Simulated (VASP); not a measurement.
# CaO (Lime): what each functional gives, and what it costs, part 2 of 5

How does the gap of CaO (Lime) depend on the functional? Left out of this account: 1 further run (bands with local mBJ: VASP's path bands are not those of the converged potential at this level). LASPH is on for some levels and off for others; the table marks which. The start is a cell from a database of measured crystal structures.

VASP 6.6.1, plane waves and PAW; the level of theory is named at each step.

So far, least gap on mesh and path (eV): step 2 (bands, level LDA) 3.46; step 3 (bands, level PBE) 3.63.

## 4. Bands with r2SCAN

This step: r2SCAN; plane waves and PAW (Ca_sv, O) (VASP 6.6.1).

r2SCAN adds the kinetic-energy density, costs more than a GGA and is run with LASPH.

File INCAR:

```
SYSTEM = CaO
PREC = Accurate
ENCUT = 520
EDIFF = 1E-06
NELM = 100
ISMEAR = 0
SIGMA = 0.02
LREAL = .FALSE.
ALGO = Normal
METAGGA = R2SCAN
LASPH = .TRUE.
NBANDS = 20
LORBIT = 11
LWAVE = .FALSE.
LCHARG = .FALSE.
KPAR = 4
```

File POSCAR:

```
CaO
1.0
    0.0000000000      2.4065000000      2.4065000000
    2.4065000000      0.0000000000      2.4065000000
    2.4065000000      2.4065000000      0.0000000000
Ca O
1 1
Direct
    0.0000000000      0.0000000000      0.0000000000
    0.5000000000      0.5000000000      0.5000000000
```

File KPOINTS:

```
Automatic mesh
0
Gamma
5 5 5
0 0 0
```

File KPOINTS_OPT:

```
Line mode
16
Line-mode
Reciprocal
  0.00000000   0.00000000   0.00000000 GAMMA
  0.50000000   0.00000000   0.50000000 X

  0.50000000   0.00000000   0.50000000 X
  0.50000000   0.25000000   0.75000000 W

  0.50000000   0.25000000   0.75000000 W
  0.37500000   0.37500000   0.75000000 K

  0.37500000   0.37500000   0.75000000 K
  0.00000000   0.00000000   0.00000000 GAMMA

  0.00000000   0.00000000   0.00000000 GAMMA
  0.50000000   0.50000000   0.50000000 L

  0.50000000   0.50000000   0.50000000 L
  0.62500000   0.25000000   0.62500000 U

  0.62500000   0.25000000   0.62500000 U
  0.50000000   0.25000000   0.75000000 W

  0.50000000   0.25000000   0.75000000 W
  0.50000000   0.50000000   0.50000000 L

  0.50000000   0.50000000   0.50000000 L
  0.37500000   0.37500000   0.75000000 K

  0.62500000   0.25000000   0.62500000 U
  0.50000000   0.00000000   0.50000000 X
```

Potentials, in the order of the species: Ca_sv and O (PBE family, release 64).

Launch:

```sh
$ mpirun -np 4 vasp_std
```

Numbers of over 12 decimals in the logs are rounded to 6 here.

Log:

```text
[banner, memory and clock lines left out]
running    4 mpi-ranks, on    1 nodes
[...]
[... a notice as in an earlier step ...]

 LDA part: xc-table for (None), standard interpolation
 POSCAR, INCAR and KPOINTS ok, starting setup
[...]
entering main loop
       N       E                     dE             d eps       ncg     rms          rms(c)
DAV:   1     0.119811465998E+03    0.11981E+03   -0.79019E+03   408   0.832E+02
DAV:   2    -0.196603259771E+02   -0.13947E+03   -0.12830E+03   448   0.251E+02
DAV:   3    -0.251609753080E+02   -0.55006E+01   -0.54343E+01   548   0.489E+01
DAV:   4    -0.252718433488E+02   -0.11087E+00   -0.11076E+00   476   0.598E+00
[...]
DAV:  11    -0.194536706274E+02   -0.75129E-04   -0.28954E-04   468   0.139E-01    0.288E-02
DAV:  12    -0.194536486482E+02    0.21979E-04   -0.30080E-05   524   0.489E-02    0.641E-03
DAV:  13    -0.194536489503E+02   -0.30217E-06   -0.51573E-06   488   0.162E-02
   1 F= -.19453649E+02 E0= -.19453649E+02  d E =-.758238E-46
 Start KPOINTS_OPT (optional k-point list driver)
k-point batch [1-10\160]
       N       E                     dE             ncg
DAV:   1    -0.475814778043E+03   -0.19524E+04      408
DAV:   2    -0.190827623498E+04   -0.14325E+04      420
DAV:   3    -0.195554774314E+04   -0.47272E+02      508
DAV:   4    -0.195664978130E+04   -0.11020E+01      556
DAV:   5    -0.195666037022E+04   -0.10589E-01      476
DAV:   6    -0.195666069595E+04   -0.32573E-03      520
DAV:   7    -0.195666070871E+04   -0.12759E-04      396
DAV:   8    -0.195666070910E+04   -0.38636E-06      344
[...]
k-point batch [151-160\160]
       N       E                     dE             ncg
DAV:   1    -0.552700032583E+03   -0.78021E+04      400
DAV:   2    -0.194226042109E+04   -0.13896E+04      444
DAV:   3    -0.198741371101E+04   -0.45153E+02      528
DAV:   4    -0.198826256238E+04   -0.84885E+00      464
DAV:   5    -0.198827545884E+04   -0.12896E-01      520
DAV:   6    -0.198827571797E+04   -0.25913E-03      456
DAV:   7    -0.198827572387E+04   -0.58997E-05      528
DAV:   8    -0.198827572398E+04   -0.10926E-06      304
```

It took 48 s on 4 MPI ranks of Intel Xeon Platinum 8488C (Sapphire Rapids), shared host; peak memory 0.6 GiB.

Parts of OUTCAR (step 4):

```text
  Total       -0.0570930     -0.0570930     -0.0570930     -0.0000000      0.0000000      0.0000000
  in kB       -3.2817543     -3.2817543     -3.2817543     -0.0000000      0.0000000      0.0000000
  external PRESSURE =      -3.2817543 kB  Pullay stress =       0.0000000 kB

  FREE ENERGIE OF THE ION-ELECTRON SYSTEM (eV)
  ---------------------------------------------------
  free  energy   TOTEN  =       -19.4536489503 eV

  energy  without entropy=      -19.4536489503  energy(sigma->0) =      -19.45364895

[... 3 parts as in an earlier step ...]

[... 1 further part left out ...]
[key lines of the parts left out:]
E-fermi :   2.1920
```

The PAW data sets were made with PBE, which is usual practice but a small mismatch for other functionals.

Electronic bands along the path, in eV, zero at the valence-band top; v1 is the highest filled band, c1 the lowest empty one:

```
    point     v3     v2     v1    c1    c2    c3     c4
        Γ   0.00   0.00   0.00  5.39  6.84  6.84   6.84
        X  -1.30  -0.38  -0.38  4.19  8.73  9.60  10.20
        W  -1.28  -1.04  -1.04  6.91  6.91  9.07  10.21
        K  -1.32  -1.20  -0.78  5.70  8.65  9.25   9.71
        Γ   0.00   0.00   0.00  5.39  6.84  6.84   6.84
        L  -2.60  -1.19  -1.19  7.68  9.02  9.02   9.18
        U  -1.32  -1.20  -0.78  5.70  8.65  9.25   9.71
        W  -1.28  -1.04  -1.04  6.91  6.91  9.07  10.21
        L  -2.60  -1.19  -1.19  7.68  9.02  9.02   9.18
        K  -1.32  -1.20  -0.78  5.70  8.65  9.25   9.71
jump to U  -1.32  -1.20  -0.78  5.70  8.65  9.25   9.71
        X  -1.30  -0.38  -0.38  4.19  8.73  9.60  10.20
```

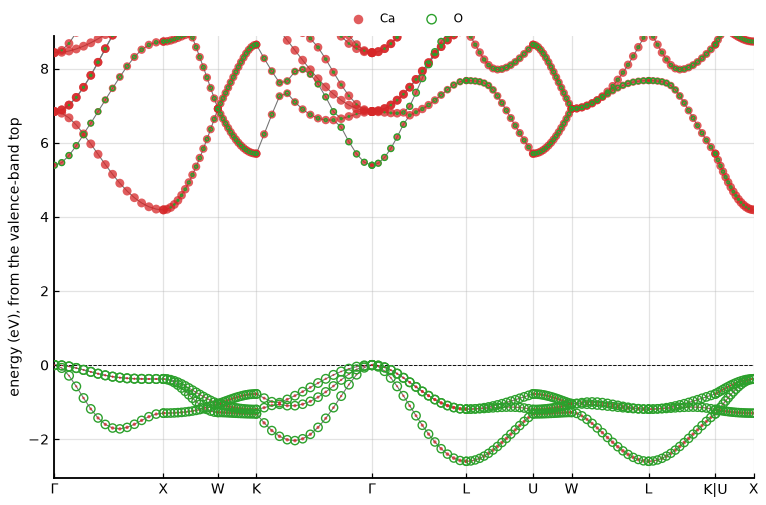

Electronic bands along the path; dots are coloured as in the legend, and their area grows with the weight.

The gap is 4.19 eV, indirect, from Γ to X. Against LDA that is +0.73 eV; this run took 3.8 times the core time.

## 5. Bands with TB-mBJ

This step: TB-mBJ; plane waves and PAW (Ca_sv, O) (VASP 6.6.1).

TB-mBJ is a local potential fitted to gaps: it costs far less than a hybrid but gives no energy.

Changes to INCAR since step 4:

```diff
@@ -4,3 +4,3 @@
 EDIFF = 1E-06
-NELM = 100
+NELM = 150
 ISMEAR = 0
@@ -9,3 +9,3 @@
 ALGO = Normal
-METAGGA = R2SCAN
+METAGGA = MBJ
 LASPH = .TRUE.
```

POSCAR is that of step 4.

KPOINTS is that of step 4.

KPOINTS_OPT is that of step 4.

Launch:

```sh
$ mpirun -np 4 vasp_std
```

Log:

```text
[... set-up lines as in an earlier step ...]
 entering main loop
       N       E                     dE             d eps       ncg     rms          rms(c)
DAV:   1     0.188506603751E+03    0.18851E+03   -0.76195E+03   408   0.806E+02
DAV:   2     0.561641646618E+02   -0.13234E+03   -0.12167E+03   448   0.241E+02
DAV:   3     0.508561200116E+02   -0.53080E+01   -0.52377E+01   544   0.469E+01
DAV:   4     0.507503090600E+02   -0.10581E+00   -0.10570E+00   468   0.594E+00
[...]
DAV:  46     0.524268772121E+02    0.59265E-05   -0.41970E-11   200   0.501E-05    0.724E-06
DAV:  47     0.524268942742E+02    0.17062E-04   -0.54791E-11   200   0.554E-05    0.225E-05
DAV:  48     0.524268940386E+02   -0.23561E-06   -0.15581E-11   200   0.414E-05
   1 F= 0.52426894E+02 E0= 0.52426894E+02  d E =-.667256E-17
 Start KPOINTS_OPT (optional k-point list driver)
k-point batch [1-10\160]
       N       E                     dE             ncg
DAV:   1    -0.307330857556E+03   -0.17840E+04      408
DAV:   2    -0.173284932002E+04   -0.14255E+04      420
DAV:   3    -0.178023407834E+04   -0.47385E+02      524
DAV:   4    -0.178143890022E+04   -0.12048E+01      556
DAV:   5    -0.178145119887E+04   -0.12299E-01      476
DAV:   6    -0.178145163541E+04   -0.43653E-03      508
DAV:   7    -0.178145165623E+04   -0.20828E-04      436
DAV:   8    -0.178145165722E+04   -0.98920E-06      348
[...]
k-point batch [151-160\160]
       N       E                     dE             ncg
DAV:   1    -0.372571309136E+03   -0.76220E+04      400
DAV:   2    -0.176084293822E+04   -0.13883E+04      440
DAV:   3    -0.180562549548E+04   -0.44783E+02      544
DAV:   4    -0.180665363567E+04   -0.10281E+01      472
DAV:   5    -0.180666877238E+04   -0.15137E-01      508
DAV:   6    -0.180666910668E+04   -0.33430E-03      468
DAV:   7    -0.180666911519E+04   -0.85159E-05      496
DAV:   8    -0.180666911539E+04   -0.19796E-06      380
```

Run time: 31 s. Hardware: 4 MPI ranks; peak memory 0.61 GiB; 1.9 min of CPU time.

Parts of OUTCAR (step 5):

```text
  Total      -50.3653289    -50.3653289    -50.3653289      0.0000000     -0.0000000     -0.0000000
  in kB    -2895.0406322  -2895.0406322  -2895.0406322      0.0000000     -0.0000000     -0.0000000
  external PRESSURE =   -2895.0406322 kB  Pullay stress =       0.0000000 kB

 POSITION                                       TOTAL-FORCE (eV/Angst)
 -----------------------------------------------------------------------------------
      0.00000      0.00000      0.00000        -0.000000      0.000000      0.000000
      2.40650      2.40650      2.40650         0.000000     -0.000000     -0.000000
 -----------------------------------------------------------------------------------
    total drift:                                0.000000      0.000000      0.000000

  FREE ENERGIE OF THE ION-ELECTRON SYSTEM (eV)
  ---------------------------------------------------
  free  energy   TOTEN  =        52.4268940386 eV

  energy  without entropy=       52.4268940386  energy(sigma->0) =       52.42689404

[... 2 parts as in an earlier step ...]

[... 1 further part left out ...]
[key lines of the parts left out:]
E-fermi :   3.1341
```

This functional is a potential without an energy, so its energies, forces and stress mean nothing and are not read.

The electronic bands at the labelled points (eV, zero at the valence-band top; v1 is the highest filled band, c1 the lowest empty one):

```
    point     v3     v2     v1    c1    c2    c3     c4
        Γ   0.00   0.00   0.00  6.99  7.25  7.25   7.25
        X  -1.01  -0.31  -0.31  5.26  8.49  8.98   9.92
        W  -1.12  -0.79  -0.79  7.54  7.54  8.68   9.93
        K  -1.05  -0.92  -0.70  6.53  8.89  8.98   9.56
        Γ   0.00   0.00   0.00  6.99  7.25  7.25   7.25
        L  -2.05  -1.08  -1.08  8.13  9.02  9.02  10.54
        U  -1.05  -0.92  -0.70  6.53  8.89  8.98   9.56
        W  -1.12  -0.79  -0.79  7.54  7.54  8.68   9.93
        L  -2.05  -1.08  -1.08  8.13  9.02  9.02  10.54
        K  -1.05  -0.92  -0.70  6.53  8.89  8.98   9.56
jump to U  -1.05  -0.92  -0.70  6.53  8.89  8.98   9.56
        X  -1.01  -0.31  -0.31  5.26  8.49  8.98   9.92
```

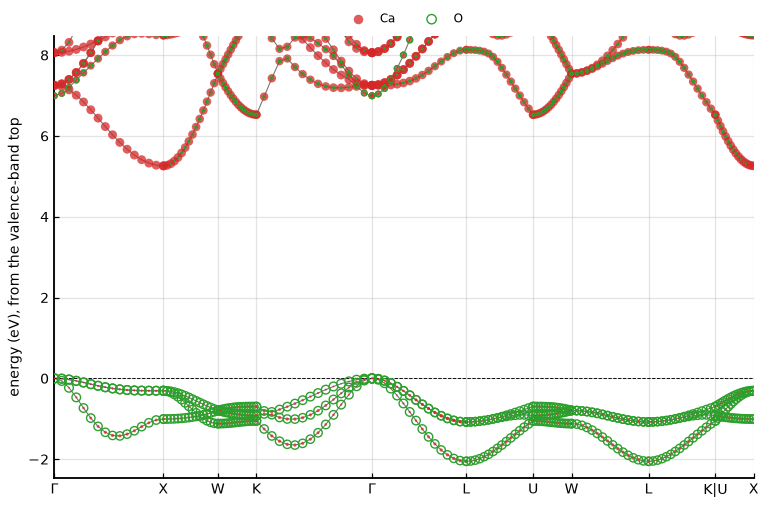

Electronic bands along the path; dots are coloured as in the legend, and their area grows with the weight.

The gap is 5.26 eV, indirect, from Γ to X. Against LDA that is +1.80 eV; this run took 2.4 times the core time.

## 6. Bands with SCAN

This step: SCAN; plane waves and PAW (Ca_sv, O) (VASP 6.6.1).

SCAN adds the kinetic-energy density; it is numerically more delicate than r2SCAN.

Changes to INCAR since step 5:

```diff
@@ -4,3 +4,3 @@
 EDIFF = 1E-06
-NELM = 150
+NELM = 100
 ISMEAR = 0
@@ -9,3 +9,3 @@
 ALGO = Normal
-METAGGA = MBJ
+METAGGA = SCAN
 LASPH = .TRUE.
```

POSCAR is that of step 5.

KPOINTS is that of step 5.

KPOINTS_OPT is that of step 5.

Launch:

```sh
$ mpirun -np 4 vasp_std
```

Log:

```text
[... set-up lines as in an earlier step ...]
 entering main loop
       N       E                     dE             d eps       ncg     rms          rms(c)
DAV:   1     0.116847448169E+03    0.11685E+03   -0.78927E+03   408   0.831E+02
DAV:   2    -0.225212906328E+02   -0.13937E+03   -0.12826E+03   448   0.251E+02
DAV:   3    -0.279844493133E+02   -0.54632E+01   -0.53987E+01   548   0.487E+01
DAV:   4    -0.280940250502E+02   -0.10958E+00   -0.10948E+00   476   0.590E+00
[...]
DAV:  12    -0.223529490710E+02    0.64875E-04   -0.78230E-05   456   0.788E-02    0.187E-02
DAV:  13    -0.223529452872E+02    0.37839E-05   -0.72465E-06   428   0.268E-02    0.960E-03
DAV:  14    -0.223529446463E+02    0.64083E-06   -0.87702E-07   340   0.687E-03
   1 F= -.22352945E+02 E0= -.22352945E+02  d E =-.137415E-13
 Start KPOINTS_OPT (optional k-point list driver)
k-point batch [1-10\160]
       N       E                     dE             ncg
DAV:   1    -0.486164895420E+03   -0.19628E+04      408
DAV:   2    -0.191768930512E+04   -0.14315E+04      420
DAV:   3    -0.196481609518E+04   -0.47127E+02      508
DAV:   4    -0.196590761940E+04   -0.10915E+01      548
DAV:   5    -0.196591802419E+04   -0.10405E-01      476
DAV:   6    -0.196591834636E+04   -0.32217E-03      520
DAV:   7    -0.196591835878E+04   -0.12425E-04      388
DAV:   8    -0.196591835926E+04   -0.47725E-06      344
[...]
k-point batch [151-160\160]
       N       E                     dE             ncg
DAV:   1    -0.563669416395E+03   -0.78131E+04      400
DAV:   2    -0.195174922795E+04   -0.13881E+04      444
DAV:   3    -0.199670982555E+04   -0.44961E+02      528
DAV:   4    -0.199754999498E+04   -0.84017E+00      464
DAV:   5    -0.199756280169E+04   -0.12807E-01      520
DAV:   6    -0.199756305934E+04   -0.25766E-03      456
DAV:   7    -0.199756306520E+04   -0.58505E-05      536
DAV:   8    -0.199756306530E+04   -0.10804E-06      304
```

The job ended after 49 s (4 MPI ranks; peak memory 0.59 GiB; 3.1 min of CPU time).

Parts of OUTCAR (step 6):

```text
  Total       -0.1387247     -0.1387247     -0.1387247      0.0000000     -0.0000000     -0.0000000
  in kB       -7.9740121     -7.9740121     -7.9740121      0.0000000     -0.0000000     -0.0000000
  external PRESSURE =      -7.9740121 kB  Pullay stress =       0.0000000 kB

  FREE ENERGIE OF THE ION-ELECTRON SYSTEM (eV)
  ---------------------------------------------------
  free  energy   TOTEN  =       -22.3529446463 eV

  energy  without entropy=      -22.3529446463  energy(sigma->0) =      -22.35294465

[... 3 parts as in an earlier step ...]

[... 1 further part left out ...]
[key lines of the parts left out:]
E-fermi :   2.0780
```

Electronic bands along the path, in eV, zero at the valence-band top; v1 is the highest filled band, c1 the lowest empty one:

```
    point     v3     v2     v1    c1    c2    c3     c4
        Γ   0.00   0.00   0.00  5.35  6.82  6.82   6.82
        X  -1.30  -0.38  -0.38  4.16  8.72  9.60  10.20
        W  -1.27  -1.05  -1.05  6.88  6.89  9.07  10.21
        K  -1.32  -1.20  -0.78  5.67  8.62  9.24   9.71
        Γ   0.00   0.00   0.00  5.35  6.82  6.82   6.82
        L  -2.60  -1.19  -1.19  7.65  9.01  9.01   9.12
        U  -1.32  -1.20  -0.78  5.67  8.62  9.24   9.71
        W  -1.27  -1.05  -1.05  6.88  6.89  9.07  10.21
        L  -2.60  -1.19  -1.19  7.65  9.01  9.01   9.12
        K  -1.32  -1.20  -0.78  5.67  8.62  9.24   9.71
jump to U  -1.32  -1.20  -0.78  5.67  8.62  9.24   9.71
        X  -1.30  -0.38  -0.38  4.16  8.72  9.60  10.20
```

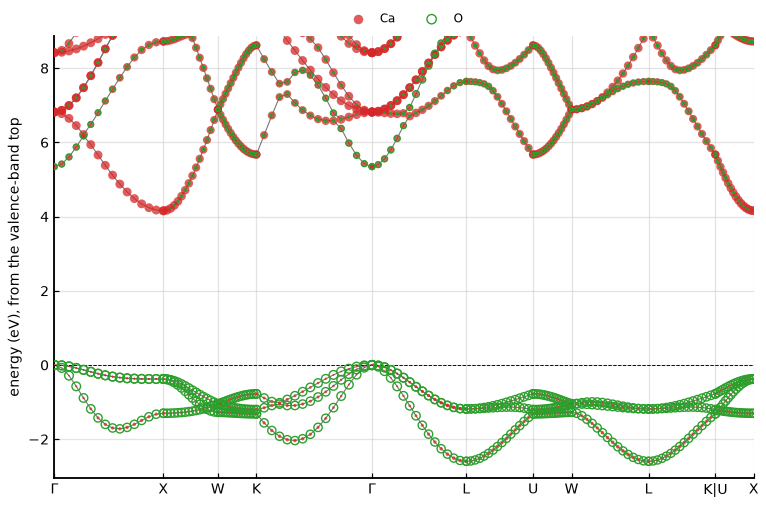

Electronic bands along the path; dots are coloured as in the legend, and their area grows with the weight.

The gap is 4.16 eV, indirect, from Γ to X. Against LDA that is +0.70 eV; this run took 3.8 times the core time.

## 7. Starting orbitals for the hybrid

This step: PBE; plane waves and PAW (Ca_sv, O) (VASP 6.6.1).

A hybrid converges badly from random orbitals, so a cheap semilocal run writes a WAVECAR on the same mesh first.

File INCAR:

```
SYSTEM = CaO
PREC = Accurate
ENCUT = 520
EDIFF = 1E-05
NELM = 100
ISMEAR = 0
SIGMA = 0.02
LREAL = .FALSE.
ALGO = Normal
GGA = PE
NBANDS = 14
LORBIT = 11
LWAVE = .TRUE.
LCHARG = .FALSE.
KPAR = 4
```

POSCAR is that of step 6.

KPOINTS is that of step 6.

Launch:

```sh
$ mpirun -np 4 vasp_std
```

Log:

```text
[... set-up lines as in an earlier step ...]
 entering main loop
       N       E                     dE             d eps       ncg     rms          rms(c)
DAV:   1     0.130814863150E+03    0.13081E+03   -0.86663E+03   280   0.118E+03
DAV:   2    -0.782898914231E+01   -0.13864E+03   -0.12909E+03   352   0.308E+02
DAV:   3    -0.143045849407E+02   -0.64756E+01   -0.64327E+01   310   0.685E+01
DAV:   4    -0.145124327182E+02   -0.20785E+00   -0.20742E+00   420   0.104E+01
DAV:   5    -0.145140548874E+02   -0.16222E-02   -0.16219E-02   310   0.114E+00    0.857E+00
DAV:   6    -0.128600810610E+02    0.16540E+01   -0.58219E+00   292   0.235E+01    0.362E+00
DAV:   7    -0.128040968214E+02    0.55984E-01   -0.55943E-01   352   0.734E+00    0.178E+00
DAV:   8    -0.128018922164E+02    0.22046E-02   -0.72950E-02   316   0.292E+00    0.338E-01
DAV:   9    -0.128011904889E+02    0.70173E-03   -0.82654E-03   350   0.667E-01    0.122E-01
DAV:  10    -0.128019328788E+02   -0.74239E-03   -0.10386E-03   280   0.357E-01    0.629E-02
DAV:  11    -0.128018854879E+02    0.47391E-04   -0.12460E-04   362   0.127E-01    0.524E-03
DAV:  12    -0.128018863894E+02   -0.90153E-06   -0.15047E-05   248   0.345E-02
   1 F= -.12801886E+02 E0= -.12801886E+02  d E =-.974841E-37
 writing wavefunctions
```

The job ended after 3.6 s (4 MPI ranks; peak memory 0.53 GiB; 7 s of CPU time).

OUTCAR, selected parts (step 7):

```text
   k-points           NKPTS =     10   k-points in BZ     NKDIM =     10   number of bands    NBANDS=     14

   NELECT =      16.0000    total number of electrons

 E-fermi :   2.5045

 k-point     1 :       0.0000    0.0000    0.0000
  band No.  band energies     occupation
    ...
      4     -16.0947      2.00000
      5     -13.1954      2.00000
      6       2.3290      2.00000
      7       2.3290      2.00000
      8       2.3290      2.00000
      9       7.0067      0.00000
     10       8.5410      0.00000
     11       8.5410      0.00000
     12       8.5410      0.00000
     13      10.0392      0.00000
    ...

  Total        0.3026080      0.3026080      0.3026080      0.0000000      0.0000000      0.0000000
  in kB       17.3941549     17.3941549     17.3941549      0.0000000      0.0000000      0.0000000
  external PRESSURE =      17.3941549 kB  Pullay stress =       0.0000000 kB

  FREE ENERGIE OF THE ION-ELECTRON SYSTEM (eV)
  ---------------------------------------------------
  free  energy   TOTEN  =       -12.8018863894 eV

  energy  without entropy=      -12.8018863894  energy(sigma->0) =      -12.80188639

[... 9 parts as in an earlier step ...]

[... 8 further parts left out ...]
```

The gap is read on the k-mesh alone, so it is an upper bound where the band edges lie off the mesh.

A gap read on the k-mesh alone can miss the band edges.

This step gave:

* SCF cycles: 12
* bands: 14
* free energy (TOTEN): -12.80 eV
* Fermi energy: 2.505 eV
* pressure: 1.739 GPa
* conduction bottom at k: 0.4, 0.4, 0
* least direct gap at k: 0.4, 0.4, 0
* gap on the k-mesh: 3.815 eV
* least direct gap on the k-mesh: 4.189 eV

[end of part 2 of 5]

[Lines on the potential files, build, host, timing and source positions are cut from VASP's logs without a mark.]

[Logs are printed without paths, hosts, clocks, repeated set-up lines and the standing remarks that a program may print on its own settings, such as how far it seeks lower states.]

[Hosts, paths, dates, database ids (printed as entryN), source tags and the programs' standing remarks are cut or masked in the printed files.]

[A measured line is paired with the nearest computed mode of its activity, which favours agreement.]

[In band tables of VASP the shares of atoms and orbitals are scaled to a sum of 1 inside the atoms' spheres.]
